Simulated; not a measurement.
# Lattice dynamics of Te2Mo monolayer (2H), part 3 of 3

Task: relax Te2Mo monolayer (2H), then find its harmonic phonons.

DFT PBEsol, scalar-relativistic, plane waves, PAW.

So far. Step 3 (Relaxing to small forces for the phonons): The largest force component left is 0.31 meV/Å, within the tolerances set. Step 4 (Zone-centre response): Before it was imposed, the acoustic sum rule was missed by 2.8e-4 eV/Å² and the charge sum rule by 0.0016 e. Small misses are needed for a sound result but don't prove that mesh and cutoff are converged. The lowest optical mode is real, 118 cm⁻¹.

### Step 5. Phonons on a q mesh

Stability and thermal properties need the whole zone. Linear response on a 4×4×1 q mesh gives force constants as far as a supercell of that size would, and the tensors from the zone-centre run are typed in so that the long-range dipole term is interpolated apart.

input.yaml reads:

```yaml
crystal:
  lattice:
    - [3.4910244556, 0.0, 0.0]
    - [-1.7455122278, 3.0233158638, 0.0]
    - [0.0, 0.0, 31.0]
  atoms:
    - { symbol: Mo, position: [0.3333333333, 0.6666666667, 0.3225806452] }
    - { symbol: Te, position: [0.6666666667, 0.3333333333, 0.3807550783] }
    - { symbol: Te, position: [0.6666666667, 0.3333333333, 0.2644062121] }
  periodic: [true, true, false]
kpoints:
  mp_grid: { grid: [12, 12, 1] }
hamiltonian:
  xc: pbesol
scf:
  occupations: { method: fixed }
output:
  eigenvalues: true
phonons:
  method: dfpt
  qmesh: [4, 4, 1]
  temperatures: { t_max: 1000, t_step: 50 }
  qpath:
    path:
      - [0.0, 0.0, 0.0]
      - [0.5, 0.0, 0.0]
      - [0.33333333, 0.33333333, 0.0]
      - [0.0, 0.0, 0.0]
    npoints: 10
  isolated: true
  non_analytic_term:
    high_frequency_dielectric_tensor: [[5.1464, 0.0, 0.0], [0.0, 5.1464, 0.0], [0.0, 0.0, 1.203]]
    born_effective_charges:
      - { species: Mo, tensor: [[-3.3123, 0.0, 0.0], [0.0, -3.3123, 0.0], [0.0, 0.0, -0.159]] }
      - { species: Te, tensor: [[1.6562, 0.0, 0.0], [0.0, 1.6562, 0.0], [0.0, 0.0, 0.0795]] }
      - { species: Te, tensor: [[1.6562, 0.0, 0.0], [0.0, 1.6562, 0.0], [0.0, 0.0, 0.0795]] }
    source: "zone-centre run at this cell"
```

On the command line:

```console
dft run input.yaml --threads 8 --pin off --max-ram 14336MiB --backend cpu --events-out ev --progress --plain --runs-dir out
```

Numbers of over 12 decimals in the logs are rounded to 6 here.

The program printed:

```text
Warning: phonons: the dynamical matrix that this run interpolates holds no multipole term above the dipole-dipole one, and a site of this crystal is no centre of inversion, so its interpolated transverse optical and acoustic branches and sound speeds can stay off near Gamma, and the density of states and the thermodynamics with them. What a run solves at a wave vector of phonons.qpoints, Gamma apart, where the deck admits one, is free of this, and under fd what a larger phonons.supercell samples
[...]
Crystal: 3 atoms, lattice volume = 327.189 Å³
Basis set: ecut = 420 eV, 6373 PW (Γ), exchange–correlation on 48×48×432 points (8 copies of the dense FFT grid, shifted against one another)
Bands: 28, of which v1, the nominal top of the filled ones, is band 23 counted from 1 (22 counted from 0)
Symmetry: 12 space group operations
k-points: 19 of 144 (irreducible under 6 space group operations, time reversal used)
[...]
SCF iter   1: F=—  HF=-18701.273422 eV  |F-HF|=—  |Δ(HF+E_count)|=         —  Δρ=2.73e-3  dr2=1.31e-2  ethr=1.77e-3  ⟨swp⟩=7.7  Hψ=2574  notcnv=0  defer=54
[...]
SCF iter  11: F=-18701.276514 eV  HF=-18701.276514 eV  |F-HF|=5.09e-11  |Δ(HF+E_count)|=  3.64e-11  Δρ=1.64e-8  dr2=1.25e-12  ethr=1.00e-12  ⟨swp⟩=26.3  Hψ=5381  notcnv=0
SCF 1 converged in 11 iterations: F = -18701.276514 eV  dr2 = 1.25e-12
[...]
NSCF: frozen V_eff on 19 k-points
[...]
DFPT response loops at q = (0, 0, 0) (fractional): preconditioner auto → none (the input reference at scf.mixing.eps_inf says where Resta's filter doesn't serve); β = 0.50; Broyden in place of MSR1
[...]
SCF converged after 11 iterations
Free energy (F): -18701.276514 eV
[...]
Internal energy: -18701.276514 eV  (E = F + TS)
E sigma→0 (E₀):  -18701.276514 eV
Fermi energy:    -4.926741 eV
[...]
--- Band table (eV; the first three rows and the last of 19) ---
  k-point 0: bands = [... 19 lower, -6.5582, -5.7537, -5.7537, -5.4935, -1.6543 (-1.6543°), -1.6543 (-1.6543°), -1.3574, -1.3574, ... 1 higher]
  k-point 1: bands = [... 19 lower, -6.4739, -5.8862, -5.6811, -5.4943, -2.0780, -1.9605, -1.5804 (-1.5804°), -1.5729, ... 1 higher]
  k-point 2: bands = [... 19 lower, -6.2352, -6.2115, -5.7446, -5.5561, -2.8843, -2.6299, -2.0896, -1.3979, ... 1 higher]
  k-point 18: bands = [... 19 lower, -7.9780, -7.8625, -6.6998, -4.9267, -3.7237, -3.0730, -2.2475, -0.6533, ... 1 higher]
  ° read free of the cell's end (the report's vacuum.weakly_bound_levels)
--- Phonons (Γ-DFPT): 6 representative perturbations + reference (Σ response iterations 24) ---
  ASR residual: 8.053e-5 → 0.000e0 eV/Å²; symmetrization residual: 4.939e-5 eV/Å²
[...]
ASR residual per site (eV/Å²): 8.05e-5 2.97e-5 2.54e-5
  Γ frequencies (cm⁻¹): 0.00 0.00 0.00 118.18 118.18 173.33 238.21 238.21 295.28
--- Phonons (arbitrary-q DFPT): 4 irreducible q on the 4×4×1 mesh ---
  q = [0.0000, 0.0000, 0.0000] (star 1, of the zone-centre solve; hermiticity 4.42e-6, symmetrization 2.15e-12, taken by the last average 8.94e-8): -0.00 0.00 0.00 118.18 118.18 173.33 238.21 238.21 295.28
  q = [0.0000, 0.2500, 0.0000] (star 6, 9 solved perturbations on 78 of 144 k-point pairs; hermiticity 2.42e-6, symmetrization 2.92e-8, taken by the last average 4.51e-7): 53.63 59.44 92.89 126.06 145.19 160.81 239.97 247.01 278.78
[...]
q = [0.2500, 0.2500, 0.0000] (star 6, 6 solved perturbations in 666 linear systems a pass and spin channel, the states on 144 of 144 k-point pairs; hermiticity 4.32e-6, symmetrization 2.87e-10, taken by the last average 6.15e-7): 77.77 94.26 102.60 142.80 150.57 155.59 228.81 255.36 263.07
  sum rule: each row above includes the acoustic sum rule's correction from the zone centre's row sums; it moved no ω² by more than (0.48 cm⁻¹)²
  mesh force constants: q→R imaginary residual 2.06e-18; ASR residual 8.053e-5 → 0.000e0 eV/Å²; symmetrization residual 1.421e-14 eV/Å²
  interpolated dispersion: 31 rows × 9 modes
  density of states and harmonic sums: on the 20×20×1 q-mesh, interpolated from the force constants of a 4×4×1 supercell (with the dipole–dipole term of supplied tensors)
  largest difference from the sums on the solved wave vectors: F 5.76e-2 eV, S 7.31e-5 and C_V 1.55e-5 eV/K
  zero-point energy: 0.088754 eV/cell   skipped modes (ω ≤ 0): 3   left out of the sums: 8.33e-4 of the cell's modes: C_V's classical limit lies that fraction below 3 k_B per atom; for a crystal, a wire or a layer, F and S can be off by more, and a phonons.interpolated_qmesh denser along its periods is the remedy for the sampling
```

The job ended after 4.5 min (8 threads of AMD EPYC 7R43, shared host; peak memory 3.2 GiB; 34 min of CPU time).

This step gave:

```
sum-rule residual before enforcement                       : 8.05e-5 eV/Å²
lowest frequency on the path                               : 0 cm⁻¹
highest frequency on the path or at a solved wavevector    : 295.3 cm⁻¹
mean frequency                                             : 159.1 cm⁻¹
lowest mode on the q mesh (acoustic modes at Γ apart)      : 53.63 cm⁻¹
zero-point energy per atom                                 : 29.58 meV
heat capacity at 300 K                                     : 23.54 J/(mol atoms K)
vibrational entropy at 300 K                               : 35.69 J/(mol atoms K)
edges of the widest gap between branches, on path and mesh : 173.3, 225.5 cm⁻¹
```

Frequencies (cm⁻¹) solved at each irreducible wavevector; negative means imaginary. Frequencies by wavevector, by row:

```tsv
q in reciprocal lattice units	star	mode 1	mode 2	mode 3	mode 4	mode 5	mode 6	mode 7	mode 8	mode 9
0 0 0	1	0	0	0	118.2	118.2	173.3	238.2	238.2	295.3
0 0.25 0	6	53.6	59.4	92.9	126.1	145.2	160.8	240	247	278.8
0 -0.5 0	3	76.9	102.2	104.8	132.3	152.2	162.7	235.5	245.3	262.7
0.25 0.25 0	6	77.8	94.3	102.6	142.8	150.6	155.6	228.8	255.4	263.1
```

Interpolated from a 4×4×1 q mesh, with the LO-TO term (at Γ the limit along the path; where Γ stands inside the path, tables give the limit on arrival). The phonon branches at the labelled points (cm⁻¹):

```tsv
point	branch 1	branch 2	branch 3	branch 4	branch 5	branch 6	branch 7	branch 8	branch 9
Γ	0	0	0	118	118	173	238	238	295
M	77	102	105	132	152	163	236	245	263
K	61	105	117	147	150	152	226	259	259
Γ	0	0	0	118	118	173	238	238	295
```

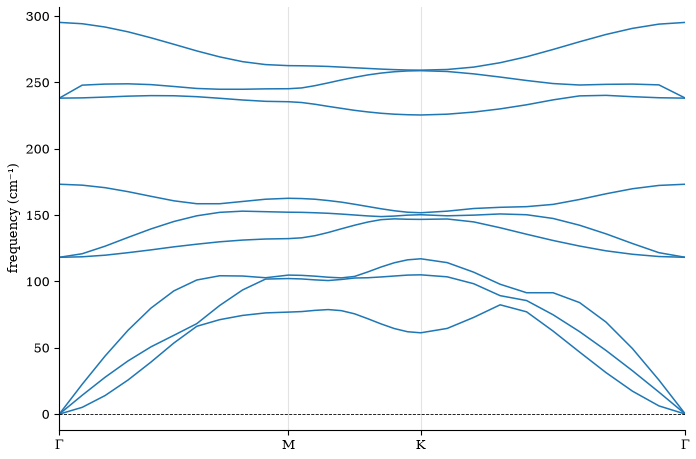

Phonon branches along the path.

The phonon density of states has structure finer than the step of the table below, so its rows give means over 20 cm⁻¹, whole bins alone (the curve runs from 2.5 to 298 cm⁻¹). Peaks (cm⁻¹: height): 77.5: 0.0842, 102.5: 0.120, 132.5: 0.0634, 152.5: 0.118, 237.5: 0.0893, 247.5: 0.123, 262.5: 0.0723.

Tetrahedra on a 20×20×1 mesh, mean over bins of 5 cm-1. Interpolated from a 4×4×1 q mesh. Phonon density of states against wavenumber; means over each step:

```tsv
wavenumber (cm⁻¹)	phonon density of states (1/cm⁻¹/cell)
20	0.00648
40	0.0114
60	0.0239
80	0.0475
100	0.0560
120	0.0246
140	0.0560
160	0.0700
180	0.00270
200	0
220	0.0110
240	0.0657
260	0.0515
280	0.0189
```

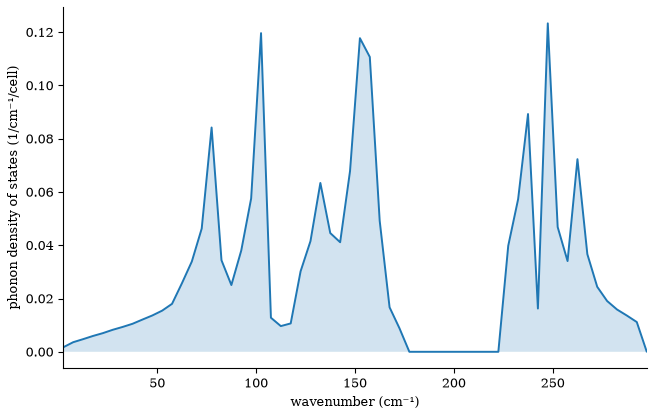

Phonon density of states against wavenumber.

The partial phonon density of states has structure finer than the step of the table below, so its rows give means over 20 cm⁻¹, whole bins alone (the curve runs from -10 to 314 cm⁻¹). Peaks (cm⁻¹: height): Mo 77.7: 0.0178, 102.1: 0.0234, 238.7: 0.0636, 248.9: 0.0619, 263.2: 0.0519; Te 77.7: 0.0477, 102.1: 0.0800, 132.7: 0.0587, 151.1: 0.122, 159.2: 0.100, 238.7: 0.0233.

Phonopy on the run's constants, 19x19x1 mesh, Gaussian sigma 2.3 cm-1. Interpolated from a 4×4×1 q mesh. Partial phonon density of states against wavenumber; means over each step; values in 1/cm⁻¹/cell:

```tsv
wavenumber (cm⁻¹)	Mo	Te
0	4.4e-4	0.00121
20	0.00177	0.00508
40	0.00279	0.00859
60	0.00613	0.0168
80	0.0126	0.0346
100	0.0129	0.0443
120	4.8e-4	0.0239
140	1.6e-4	0.0560
160	3.1e-4	0.0697
180	1.6e-5	0.00222
200	0	0
220	0.00640	0.00423
240	0.0485	0.0186
260	0.0411	0.00983
280	0.0141	0.00415
300	0.00232	8.3e-4
```

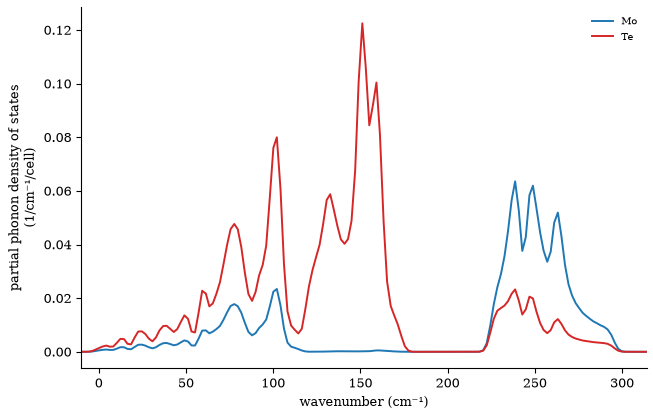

Partial phonon density of states, plotted against wavenumber.

Harmonic thermodynamic functions per atom, from the density of states. Interpolated from a 4×4×1 q mesh. Thermodynamic functions, by row:

```tsv
T (K)	F_vib (meV/atom)	S (J/mol-atom/K)	C_V (J/mol-atom/K)
0	29.58	0	0
100	24.3	12.9	16.3
200	3.45	26.43	22
300	-29.01	35.69	23.54
400	-69.72	42.56	24.12
500	-116.7	47.97	24.41
600	-168.8	52.44	24.56
700	-225.2	56.23	24.66
800	-285.2	59.53	24.72
900	-348.5	62.44	24.76
1000	-414.6	65.05	24.79
```

Symmetry leaves 4 wavevectors to solve. The lowest mode among them, the acoustic zeros apart, lies at q = (0, 0.25, 0) and is real, 53.6 cm⁻¹.

### Step 6. Another isotope, element Mo, natural mass 95.95 amu

An isotope changes the mass and not the force constants, so no new electronic calculation is needed; the shifts show which modes move this element.

The same force constants with the mass of Mo changed from 95.950 to 99.907 u (phonopy, no LO-TO term). Both lists are sorted by frequency; levels can cross, so a row need not hold one and the same mode. Modes under 3 cm⁻¹ are left out. Isotope shifts, by row:

```tsv
q	rank	natural mass (cm⁻¹)	changed mass (cm⁻¹)
0 0 0	4	118.2	118.2
0 0 0	5	118.2	118.2
0 0 0	6	173.3	173.3
0 0 0	7	238.2	234.8
0 0 0	8	238.2	234.8
0 0 0	9	295.3	291
0 0.25 0	1	53.63	53.39
0 0.25 0	2	59.44	59.16
0 0.25 0	3	92.89	92.36
0 0.25 0	4	126.1	126.1
0 0.25 0	5	145.2	145.2
0 0.25 0	6	160.8	160.8
0 0.25 0	7	240	236.3
0 0.25 0	8	247	243.5
0 0.25 0	9	278.8	274.5
0 -0.5 0	1	76.92	76.56
0 -0.5 0	2	102.2	101.6
0 -0.5 0	3	104.8	104.4
0 -0.5 0	4	132.3	132.3
0 -0.5 0	5	152.2	152.2
0 -0.5 0	6	162.7	162.7
0 -0.5 0	7	235.5	231.8
0 -0.5 0	8	245.3	241.8
0 -0.5 0	9	262.7	258.4
0.25 0.25 0	1	77.77	77.13
0.25 0.25 0	2	94.26	93.9
0.25 0.25 0	3	102.6	102.2
0.25 0.25 0	4	142.8	142.8
0.25 0.25 0	5	150.6	150.6
0.25 0.25 0	6	155.6	155.6
0.25 0.25 0	7	228.8	226.1
0.25 0.25 0	8	255.4	251.1
0.25 0.25 0	9	263.1	258.8
```

A mode of this element alone would shift by -2.00 %. The highest zone-centre frequency without the field goes from 295.3 to 291.0 cm⁻¹ (-1.4 %). The product of the frequency ratios over all optical modes at Γ is 0.957; the product rule, (m/m′)^(3k/2) (M′/M)^(3/2) with k = 1 such atoms and M the mass of the cell, gives 0.957.

### Step 7. Another isotope, element Te, natural mass 127.6 amu

The same for Te, from 127.60 to 129.91 u.

A mode of this element alone would shift by -0.89 %. The highest zone-centre frequency without the field goes from 295.3 to 294.6 cm⁻¹ (-0.2 %). The product of the frequency ratios over all optical modes at Γ is 0.967; the product rule, (m/m′)^(3k/2) (M′/M)^(3/2) with k = 2 such atoms and M the mass of the cell, gives 0.966.

### Step 8. Results

```
space group after relaxation (within 0.01 Å)            : P-6m2
area per atom                                           : 3.52 Å²
gap on the k-mesh                                       : 1.20 eV
highest optical mode at the zone centre (no LO-TO term) : 295 cm⁻¹
lowest optical zone-centre mode                         : 118 cm⁻¹
largest Born charge (third of the trace)                : -2.26 e
lowest mode on the q mesh (acoustic modes at Γ apart)   : 53.6 cm⁻¹
highest frequency on the path or at a solved wavevector : 295 cm⁻¹
zero-point energy per atom                              : 29.6 meV
heat capacity at 300 K                                  : 23.5 J/(mol atoms K)
vibrational entropy at 300 K                            : 35.7 J/(mol atoms K)
imaginary modes on the 4×4×1 q mesh                     : none
```

**Reading.** The structure is a minimum as far as tested: no mode is imaginary at the 4 irreducible wavevectors of the 4×4×1 mesh, and the softest away from the acoustic zeros lies at 54 cm⁻¹. Without the field, the optical modes at Γ span 118 to 295 cm⁻¹. The highest mode in this list at Γ, 295.3 cm⁻¹, is mostly motion of Mo (73 % of the kinetic energy). The strongest infrared line is at 238 cm⁻¹. Averaged over orientations, the strongest Raman line at 532 nm and 300 K is at 173 cm⁻¹. The tensors are the static, non-resonant ones, while 532 nm light (2.33 eV) lies above the computed gap. On the path and the mesh, the widest gap between branches runs from 173 to 226 cm⁻¹. In a sheet or slab the interpolated bending branch near Γ is rough, since the rotational sum rule isn't imposed. Dielectric tensors refer to the cell with its vacuum. Spin-orbit coupling is left out, which can matter for the heavy elements here. The starting cell was built on a prototype and not taken from a measurement. These are harmonic frequencies at zero temperature: anharmonic shifts, linewidths and thermal expansion are left out.

[Logs are printed without paths, hosts, clocks, repeated set-up lines and the standing remarks that a program may print on its own settings, such as how far it seeks lower states.]

[Hosts, paths, dates, database ids (printed as entryN), source tags and the programs' standing remarks are cut or masked in the printed files.]
